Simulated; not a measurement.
# How fast states decay through SrSbCSCl

Wanted: the relaxed cell of SrSbCSCl, its band edges and its decay constants. It is built by putting Sr for Ba, Sb for N in the BaCSNCl structure of space group P2_1/m, with the volume rescaled by atomic radii. The parent structure comes from the Materials Project.

Main program and level: unnamed code; PBEsol DFT, plane waves, PAW files, in the first sound run; inputs show where later runs differ.

The structure was built from a prototype and need not be the compound's stable phase.

### Step 1. Set-up

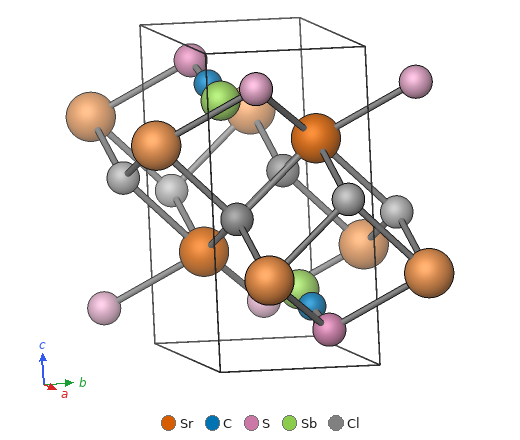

The cell as given, slightly off an axis (strontium orange, carbon blue, sulfur pink, antimony green, chlorine grey). Some periodic images of atoms are drawn too.

Coordinates:

```cif
data_structure
_symmetry_space_group_name_H-M 'P 1'
_symmetry_Int_Tables_number 1
_cell_length_a 6.1288
_cell_length_b 4.8609
_cell_length_c 9.2299
_cell_angle_alpha 90.000
_cell_angle_beta 98.711
_cell_angle_gamma 90.000
_cell_volume 271.80
loop_
_atom_site_label
_atom_site_type_symbol
_atom_site_fract_x
_atom_site_fract_y
_atom_site_fract_z
_atom_site_occupancy
Sr1 Sr 0.78990 0.75000 0.69859 1
Sr2 Sr 0.21010 0.25000 0.30141 1
C3 C 0.39394 0.25000 0.84562 1
C4 C 0.60606 0.75000 0.15438 1
S5 S 0.85986 0.75000 0.10390 1
S6 S 0.14014 0.25000 0.89610 1
Sb7 Sb 0.57901 0.25000 0.80905 1
Sb8 Sb 0.42099 0.75000 0.19095 1
Cl9 Cl 0.74783 0.25000 0.45163 1
Cl10 Cl 0.25217 0.75000 0.54837 1
```

### Step 2. Relaxing the new crystal

The substituted atoms don't fit the parent's cell, so cell and atoms relax together. A small smearing keeps the run stable in case the gap closes on the way.

The input, input.yaml:

```yaml
crystal:
  lattice:
    - [6.1288302121, 0.0, 0.0]
    - [0.0, 4.8609063498, 0.0]
    - [-1.397862916, 0.0, 9.1234162271]
  atoms:
    - { symbol: Sr, position: [0.789897, 0.75, 0.698589] }
    - { symbol: Sr, position: [0.210103, 0.25, 0.301411] }
    - { symbol: C, position: [0.393937, 0.25, 0.845616] }
    - { symbol: C, position: [0.606063, 0.75, 0.154384] }
    - { symbol: S, position: [0.859856, 0.75, 0.103896] }
    - { symbol: S, position: [0.140144, 0.25, 0.896104] }
    - { symbol: Sb, position: [0.579011, 0.25, 0.809048] }
    - { symbol: Sb, position: [0.420989, 0.75, 0.190952] }
    - { symbol: Cl, position: [0.747826, 0.25, 0.451632] }
    - { symbol: Cl, position: [0.252174, 0.75, 0.548368] }
kpoints:
  mp_grid: { grid: [4, 4, 4] }
scf:
  occupations: { method: gaussian, width: 0.03 }
hamiltonian:
  xc: pbesol
output:
  forces: true
  stress: true
relax:
  f_tol: 0.02
  max_steps: 60
  cell: {}
```

Started as:

```sh
$ dft run input.yaml --threads 2 --pin off --max-ram 4096MiB --backend cpu --events-out ev --progress --plain --runs-dir out
```

Numbers of over 12 decimals in the logs are rounded to 6 here.

Output:

```text
Engine: dft, aarch64-unknown-linux-gnu
Pseudopotentials: kind: paw
Pseudopotential: Sr, paw, valence charge 10, recommended cutoff 420 eV (normal), Sr.paw
Pseudopotential: C, paw, valence charge 4, recommended cutoff 420 eV (normal), C.paw
Pseudopotential: S, paw, valence charge 6, recommended cutoff 420 eV (normal), S.paw
Pseudopotential: Sb, paw, valence charge 15, recommended cutoff 420 eV (normal), Sb.paw
Pseudopotential: Cl, paw, valence charge 7, recommended cutoff 420 eV (normal), Cl.paw
Functional definition: PBEsol
  exchange = pbesol_x
  correlation = pbesol_c
Crystal: 10 atoms, lattice volume = 271.802 Å³
Basis set: ecut = 420 eV, 5285 PW (Γ), exchange–correlation on 90×72×128 points (8 copies of the dense FFT grid, shifted against one another)
Bands: 52, of which v1, the nominal top of the filled ones, is band 42 counted from 1 (41 counted from 0)
Symmetry: 4 space group operations
Space group: P21/m (ITA 11), of the structure as read, at distance tolerance 6.5e-5 Å
k-points: 30 of 64
Non-local potential: Sr, projectors of the file, l = 0: 3, l = 1: 2, l = 2: 2
Non-local potential: C, projectors of the file, l = 0: 2, l = 1: 2, l = 2: 1
Non-local potential: S, projectors of the file, l = 0: 2, l = 1: 2, l = 2: 2
Non-local potential: Sb, projectors of the file, l = 0: 2, l = 1: 2, l = 2: 2, l = 3: 2
Non-local potential: Cl, projectors of the file, l = 0: 2, l = 1: 2, l = 2: 2
PAW form: soft (Blöchl's): semilocal exchange-correlation on the pseudo side does not see the compensation charge
PAW frozen core: Sr, regenerated for the run's functional, and the local potential with it (the file was generated under x = pbe(κ = 0.804, μ = 0.219515), c = pbe(β = 0.066725))
PAW frozen core: C, regenerated for the run's functional, and the local potential with it (the file was generated under x = pbe(κ = 0.804, μ = 0.219515), c = pbe(β = 0.066725))
PAW frozen core: S, regenerated for the run's functional, and the local potential with it (the file was generated under x = pbe(κ = 0.804, μ = 0.219515), c = pbe(β = 0.066725))
PAW frozen core: Sb, regenerated for the run's functional, and the local potential with it (the file was generated under x = pbe(κ = 0.804, μ = 0.219515), c = pbe(β = 0.066725))
PAW frozen core: Cl, regenerated for the run's functional, and the local potential with it (the file was generated under x = pbe(κ = 0.804, μ = 0.219515), c = pbe(β = 0.066725))
PAW one-centre angular grid: Sr, 110 points (default); XC on 64 Gauss nodes
PAW one-centre angular grid: C, 110 points (default); XC on 64 Gauss nodes
PAW one-centre angular grid: S, 110 points (default); XC on 64 Gauss nodes
PAW one-centre angular grid: Sb, 590 points (default); XC on 64 Gauss nodes
PAW one-centre angular grid: Cl, 110 points (default); XC on 64 Gauss nodes
Initial density: superposition of atomic densities (neutral atoms: chi_scale 0, normalization atom), corrected by the library's trained network
Initial wavefunctions: pseudopotential atomic-orbital guess
Functional: x = pbesol(κ = 0.804, μ = 0.123457), c = pbesol(β = 0.046)
SCF iter   1: F=—  HF=-24144.475524 eV  |F-HF|=—  |Δ(HF+E_count)|=         —  Δρ=1.98e-2  dr2=1.02e0  ethr=1.77e-3  ⟨swp⟩=11.4  Hψ=9475  notcnv=0  defer=18
preconditioner: auto → Resta (q_TF=auto, 2.243 Å⁻¹)  ε∞=3.3  [insulator: Δε(μ)=1.808 eV  Ē_g=11.560 eV  σ=0.030 eV  W_gap=1.00  n_scr=48 (ndim 8)  ℏωp=17.4 eV  f_vac=0.047  D(μ)=0.00/eV (n_scr^D=0)  ε∞_Penn≈3.3]
SCF iter   2: F=—  HF=-24144.257493 eV  |F-HF|=—  |Δ(HF+E_count)|=   2.18e-1  Δρ=6.49e-3  dr2=1.58e-1  ethr=1.22e-3  ⟨swp⟩=3.0  Hψ=2719  notcnv=0  defer=121
SCF iter   3: F=—  HF=-24144.230081 eV  |F-HF|=—  |Δ(HF+E_count)|=   2.74e-2  Δρ=3.56e-3  dr2=3.35e-2  ethr=1.88e-4  ⟨swp⟩=3.0  Hψ=2900  notcnv=0  defer=153
SCF iter   4: F=—  HF=-24144.226186 eV  |F-HF|=—  |Δ(HF+E_count)|=   3.89e-3  Δρ=6.46e-4  dr2=1.69e-3  ethr=3.99e-5  ⟨swp⟩=2.7  Hψ=2275  notcnv=0  defer=153
SCF iter   5: F=—  HF=-24144.226885 eV  |F-HF|=—  |Δ(HF+E_count)|=   6.98e-4  Δρ=2.44e-4  dr2=2.89e-4  ethr=2.01e-6  ⟨swp⟩=2.2  Hψ=2351  notcnv=0  defer=153
SCF iter   6: F=—  HF=-24144.227044 eV  |F-HF|=—  |Δ(HF+E_count)|=   1.60e-4  Δρ=8.73e-5  dr2=4.00e-5  ethr=3.44e-7  ⟨swp⟩=2.0  Hψ=2184  notcnv=0  defer=153
SCF iter   7: F=—  HF=-24144.227193 eV  |F-HF|=—  |Δ(HF+E_count)|=   1.48e-4  Δρ=2.95e-5  dr2=3.12e-6  ethr=4.77e-8  ⟨swp⟩=2.2  Hψ=2559  notcnv=0  defer=153
SCF iter   8: F=—  HF=-24144.227197 eV  |F-HF|=—  |Δ(HF+E_count)|=   4.73e-6  Δρ=7.27e-6  dr2=2.08e-7  ethr=3.72e-9  ⟨swp⟩=2.0  Hψ=2493  notcnv=0  defer=153
SCF iter   9: F=-24144.227198 eV  HF=-24144.227198 eV  |F-HF|=4.91e-8  |Δ(HF+E_count)|=   5.28e-7  Δρ=2.36e-6  dr2=1.83e-8  ethr=1.19e-10  ⟨swp⟩=5.8  Hψ=6353  notcnv=0
SCF 1 converged in 9 iterations: F = -24144.227198 eV  dr2 = 1.83e-8
  greatest PAW one-centre occupation: 1.026 electrons in one spin orbital (limit 2), on the Sb atom at site 7 (counted from 0), in its partial waves of l = 2
relax step   1: F+E_penalty+E_count = -24144.22719790 eV  Δ(F+E_penalty+E_count) = +0.000e0 eV  max|allowed force component| = 1.006e2 eV/Å  Δτ_max = 0.0000 Å  P = +50.367 GPa  Ω = 271.802 Å³  (9 SCF iters, dr2 threshold 1.00e-7 eV, accepted)
Crystal: 10 atoms, lattice volume = 277.844 Å³
Basis set: ecut = 420 eV, 5437 PW (Γ), exchange–correlation on 90×72×128 points (8 copies of the dense FFT grid, shifted against one another)
Initial density: handed on by an earlier stage of this run
Initial wavefunctions: those handed on with the density
SCF iter   1: F=—  HF=-24186.492219 eV  |F-HF|=—  |Δ(HF+E_count)|=         —  Δρ=4.68e-2  dr2=9.32e0  ethr=3.10e-3  ⟨swp⟩=10.6  Hψ=7936  notcnv=0
preconditioner: auto → Resta (q_TF=auto, 2.235 Å⁻¹)  ε∞=4.0  [insulator: Δε(μ)=1.527 eV  Ē_g=8.849 eV  σ=0.030 eV  W_gap=1.00  n_scr=48 (ndim 8)  ℏωp=15.4 eV  f_vac=0.060  D(μ)=0.00/eV (n_scr^D=0)  ε∞_Penn≈4.0]
SCF iter   2: F=—  HF=-24184.776527 eV  |F-HF|=—  |Δ(HF+E_count)|=    1.72e0  Δρ=1.56e-2  dr2=1.12e0  ethr=3.10e-3  ⟨swp⟩=4.0  Hψ=3338  notcnv=0  defer=174
SCF iter   3: F=—  HF=-24184.568382 eV  |F-HF|=—  |Δ(HF+E_count)|=   2.08e-1  Δρ=7.58e-3  dr2=1.62e-1  ethr=1.33e-3  ⟨swp⟩=3.0  Hψ=2172  notcnv=0  defer=174
SCF iter   4: F=—  HF=-24184.540106 eV  |F-HF|=—  |Δ(HF+E_count)|=   2.83e-2  Δρ=1.66e-3  dr2=1.19e-2  ethr=1.93e-4  ⟨swp⟩=2.3  Hψ=2382  notcnv=0  defer=172
SCF iter   5: F=—  HF=-24184.542506 eV  |F-HF|=—  |Δ(HF+E_count)|=   2.40e-3  Δρ=4.93e-4  dr2=1.35e-3  ethr=1.42e-5  ⟨swp⟩=2.1  Hψ=2316  notcnv=0  defer=172
[...]
relax step  21: F+E_penalty+E_count = -24189.98085406 eV  Δ(F+E_penalty+E_count) = -3.252e-3 eV  max|allowed force component| = 4.683e-2 eV/Å  Δτ_max = 0.0730 Å  P = +0.014 GPa  Ω = 289.367 Å³  energy of the carried Pulay correction = -1.728e-2 eV  (8 SCF iters, dr2 threshold 6.81e-8 eV, accepted)
relax step  22: F+E_penalty+E_count = -24189.98226194 eV  Δ(F+E_penalty+E_count) = -1.408e-3 eV  max|allowed force component| = 3.462e-2 eV/Å  Δτ_max = 0.0327 Å  P = +0.038 GPa  Ω = 288.916 Å³  energy of the carried Pulay correction = -1.685e-2 eV  (7 SCF iters, dr2 threshold 1.37e-7 eV, accepted)
relax step  23: F+E_penalty+E_count = -24189.98332161 eV  Δ(F+E_penalty+E_count) = -1.060e-3 eV  max|allowed force component| = 1.499e-2 eV/Å  Δτ_max = 0.0166 Å  P = +0.034 GPa  Ω = 288.113 Å³  energy of the carried Pulay correction = -1.608e-2 eV  (6 SCF iters, dr2 threshold 7.49e-8 eV, accepted)
relax step  24: F+E_penalty+E_count = -24189.98323889 eV  Δ(F+E_penalty+E_count) = +8.272e-5 eV  max|allowed force component| = 8.142e-3 eV/Å  Δτ_max = 0.0071 Å  P = -0.011 GPa  Ω = 288.383 Å³  energy of the carried Pulay correction = -1.634e-2 eV  (7 SCF iters, dr2 threshold 1.74e-8 eV, accepted)
relax step  25: F+E_penalty+E_count = -24190.03414549 eV  Δ(F+E_penalty+E_count) = -5.091e-2 eV  max|allowed force component| = 5.163e-3 eV/Å  Δτ_max = 0.0000 Å  P = +0.100 GPa  Ω = 288.383 Å³  stress off target by 4.62e-1 GPa  SCF on the basis re-selected at this cell (its energy is not comparable with the rows above)  (7 SCF iters)
relax step  26: F+E_penalty+E_count = -24190.04040887 eV  Δ(F+E_penalty+E_count) = -6.263e-3 eV  max|allowed force component| = 7.512e-2 eV/Å  Δτ_max = 0.0427 Å  P = +0.044 GPa  Ω = 289.233 Å³  energy of the carried Pulay correction = -1.489e-4 eV  (7 SCF iters, dr2 threshold 5.34e-7 eV, accepted)
relax step  27: F+E_penalty+E_count = -24190.04403125 eV  Δ(F+E_penalty+E_count) = -3.622e-3 eV  max|allowed force component| = 5.396e-2 eV/Å  Δτ_max = 0.0304 Å  P = +0.081 GPa  Ω = 291.628 Å³  energy of the carried Pulay correction = -7.137e-4 eV  (7 SCF iters, dr2 threshold 3.53e-7 eV, accepted)
relax step  28: F+E_penalty+E_count = -24190.04494624 eV  Δ(F+E_penalty+E_count) = -9.150e-4 eV  max|allowed force component| = 3.202e-2 eV/Å  Δτ_max = 0.0408 Å  P = +0.023 GPa  Ω = 292.533 Å³  energy of the carried Pulay correction = -9.521e-4 eV  (7 SCF iters, dr2 threshold 1.82e-7 eV, accepted)
relax step  29: F+E_penalty+E_count = -24190.04511777 eV  Δ(F+E_penalty+E_count) = -1.715e-4 eV  max|allowed force component| = 8.003e-3 eV/Å  Δτ_max = 0.0096 Å  P = +0.015 GPa  Ω = 292.681 Å³  energy of the carried Pulay correction = -1.002e-3 eV  (6 SCF iters, dr2 threshold 6.41e-8 eV, accepted)
iter 1 solved again at ethr=1.71e-6 eV; its pass at ethr=3.10e-3 eV (dr2=1.44e-3 eV) is discarded
SCF iter   1: F=—  HF=-24190.046410 eV  |F-HF|=—  |Δ(HF+E_count)|=         —  Δρ=5.15e-5  dr2=1.13e-6  ethr=1.71e-6  ⟨swp⟩=3.7  Hψ=12473  notcnv=0
eigensolver tolerance schedule: the retry pair's looser diagonalisation over-reported the residual by 1273.26 of it (diagonalisation noise at 2.38 of the residual, at the tolerance the schedule requests for it); recorded, not acted on — ethr = c·dr2/N_el stays at c = 1.0e-1
preconditioner: auto → Resta (q_TF=auto, 2.216 Å⁻¹)  ε∞=3.2  [insulator: Δε(μ)=0.947 eV  Ē_g=11.358 eV  σ=0.030 eV  W_gap=1.00  n_scr=54 (ndim 8)  ℏωp=16.8 eV  f_vac=0.078  D(μ)=0.00/eV (n_scr^D=0)  ε∞_Penn≈3.2]
SCF iter   2: F=—  HF=-24190.046501 eV  |F-HF|=—  |Δ(HF+E_count)|=   9.11e-5  Δρ=2.64e-5  dr2=3.68e-7  ethr=1.34e-9  ⟨swp⟩=3.9  Hψ=4132  notcnv=0
SCF iter   3: F=—  HF=-24190.046502 eV  |F-HF|=—  |Δ(HF+E_count)|=   1.10e-6  Δρ=1.27e-5  dr2=1.31e-7  ethr=4.38e-10  ⟨swp⟩=2.0  Hψ=2158  notcnv=0
SCF iter   4: F=—  HF=-24190.046503 eV  |F-HF|=—  |Δ(HF+E_count)|=   2.79e-7  Δρ=1.74e-6  dr2=1.44e-8  ethr=1.56e-10  ⟨swp⟩=2.0  Hψ=2045  notcnv=0
SCF iter   5: F=—  HF=-24190.046503 eV  |F-HF|=—  |Δ(HF+E_count)|=  3.57e-10  Δρ=5.23e-7  dr2=1.11e-9  ethr=1.71e-11  ⟨swp⟩=2.3  Hψ=2205  notcnv=0
SCF iter   6: F=—  HF=-24190.046503 eV  |F-HF|=—  |Δ(HF+E_count)|=   1.12e-9  Δρ=2.11e-7  dr2=3.34e-10  ethr=1.32e-12  ⟨swp⟩=2.0  Hψ=2306  notcnv=0
SCF iter   7: F=-24190.046503 eV  HF=-24190.046503 eV  |F-HF|=7.28e-12  |Δ(HF+E_count)|=  2.69e-10  Δρ=1.09e-7  dr2=4.32e-11  ethr=1.00e-12  ⟨swp⟩=4.2  Hψ=6469  notcnv=0
SCF 30 converged in 7 iterations: F = -24190.046503 eV  dr2 = 4.32e-11
relax step  30: F+E_penalty+E_count = -24190.04650275 eV  Δ(F+E_penalty+E_count) = -1.385e-3 eV  max|allowed force component| = 7.586e-3 eV/Å  Δτ_max = 0.0000 Å  P = +0.016 GPa  Ω = 292.681 Å³  stress off target by 4.90e-2 GPa  SCF on the basis re-selected at this cell (its energy is not comparable with the rows above)  (7 SCF iters)
basis re-selected at this cell: Δ(F+E_penalty+E_count) = -1.385e-3 eV, ΔP = +0.001 GPa vs the last step (what re-selecting the basis moved, of the pressure what is left beyond the Pulay correction that the steps carried, after the strain that the cell walked since its last selection, with what the two solves' SCF thresholds leave and, on support functions, any second-order correction that the steps lacked; it is no m [...]
SCF converged after 7 iterations
Free energy (F): -24190.046503 eV
Harris-Foulkes:  -24190.046503 eV  (|F-HF|=7.28e-12)
Internal energy: -24190.046503 eV  (E = F + TS)
E sigma→0 (E₀):  -24190.046503 eV
Fermi energy:    5.078797 eV
--- Per-component energies (eV) ---
  E_band       = -804.063843
  E_kinetic    = 1610.983720
  E_local      = -6926.919449  (includes V_loc(G=0)·N_el)
  E_nonlocal   = 1306.479343
  E_hartree    = 2670.666530
  E_xc         = -1112.917748
  E_vxc        = -1045.595217  (∫ρ·V_xc dr)
  E_paw        = -16931.149789  (= ΣΔE_a)
  E_vpaw       = -1090.345396  (= ΣTr[D̂ρ^β])
  E_aug_tail   = 0.000197  (compensation charges beyond the density's cutoff)
  E_ewald      = -4808.444678
  E_core_change = 1.255373  (= ΣΔE_core)
  E_smearing   = -0.000000  (= −TS)
  E_closure    = 0.000000  (closes the sum)
  Σ components = -24190.046503   (vs F -24190.046503, Δ=0.00e0)
--- Forces (eV/Å), atoms counted from 1 ---
  atom   1  Sr    -0.00016029     0.00000000    -0.00451800
  atom   2  Sr     0.00016029     0.00000000     0.00451800
  atom   3  C     -0.00413724     0.00000000     0.00226165
  atom   4  C      0.00413724     0.00000000    -0.00226165
  atom   5  S      0.00382565     0.00000000    -0.00278298
  atom   6  S     -0.00382565     0.00000000     0.00278298
  atom   7  Sb     0.00758647     0.00000000    -0.00414491
  atom   8  Sb    -0.00758647     0.00000000     0.00414491
  atom   9  Cl     0.00258024     0.00000000     0.00055988
  atom  10  Cl    -0.00258024     0.00000000    -0.00055988
  max |Σ_I F_I| component: 1.73e-18 eV/Å
--- Stress (GPa, compression-positive) ---
        0.032918       0.000000      -0.022613
        0.000000      -0.001799       0.000000
       -0.022613       0.000000       0.017230
  P = ⅓ Tr σ = 0.0161 GPa (0.161 kbar)
--- Relaxed structure (28 steps of the walk, 27 accepted, 2 SCFs on fresh bases) ---
  F+E_penalty+E_count = -24190.04650275 eV   max|allowed force component| = 7.586e-3 eV/Å   (the final SCF, on the basis selected at the relaxed cell)
  cell:  # Å, volume = 292.6808 Å³
    - [7.056184, 1.5441675017824876e-16, -0.695431]
    - [1.2247122786580508e-16, 4.332988, -6.52289468118186e-17]
    - [-2.644597, -1.5764731191780993e-16, 9.833397]
  atoms:
    - { symbol: Sr, position: [1.066358, 0.75, 0.700526] }
    - { symbol: Sr, position: [-0.066358, 0.250000, 0.299474] }
    - { symbol: C, position: [0.290713, 0.25, 0.863419] }
    - { symbol: C, position: [0.709287, 0.75, 0.136581] }
    - { symbol: S, position: [0.901744, 0.75, 0.082530] }
    - { symbol: S, position: [0.098256, 0.250000, 0.917470] }
    - { symbol: Sb, position: [0.508191, 0.25, 0.792951] }
    - { symbol: Sb, position: [0.491809, 0.75, 0.207049] }
    - { symbol: Cl, position: [0.815192, 0.250000, 0.541711] }
    - { symbol: Cl, position: [0.184808, 0.75, 0.458289] }
```

Wall time 5.1 min (2 threads of Arm Neoverse V2, shared host); peak memory 0.77 GiB; 10 min of CPU time.

[end of part 1 of 3]

[Logs are printed without paths, hosts, clocks, repeated set-up lines and the standing remarks that a program may print on its own settings, such as how far it seeks lower states.]

[Hosts, paths, dates, database ids (printed as entryN), source tags and the programs' standing remarks are cut or masked in the printed files.]
